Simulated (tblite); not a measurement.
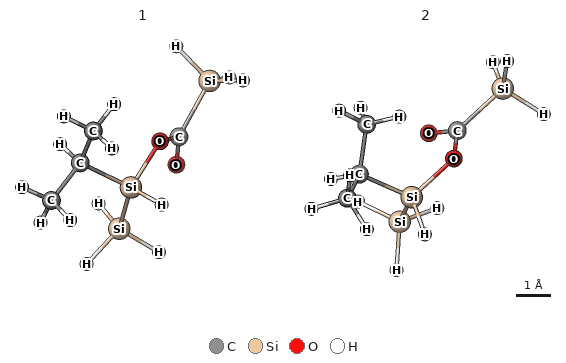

Two geometries of C4H14O2Si3, drawn at one scale. One is the start of a relaxation, the other its converged end. A ball-and-stick model, seen from a free direction.

Method: tblite 0.8.0, GFN2-xTB geometry optimisation, gas phase. 

Question: Which one is relaxed?

Answer: Structure 1 is the relaxed one. The largest move after the best rigid fit is that of an H atom, 2.06 Å. By element the largest moves are H 2.06 Å, O 1.38 Å, C 1.07 Å, Si 0.59 Å. Near-neighbour distances that change, for instance: O–Si 2.796 → 2.642 Å, C–O 1.398 → 1.316 Å, Si–Si 2.233 → 2.306 Å, C–O 1.272 → 1.211 Å. Among the angles between lasting bonds that change: O–Si–H 110.5° → 98.4°, C–Si–O 113.3° → 102.6°, O–C–Si 121.6° → 111.2°. Among other motions, groups turn about C–Si by about 65°, Si–Si by about 55°, C–C by about 50°. The energy falls by 27.7 kcal/mol in 273 geometry steps. Cost: 2.7 s on 1 thread of Arm Neoverse V2 (shared host).
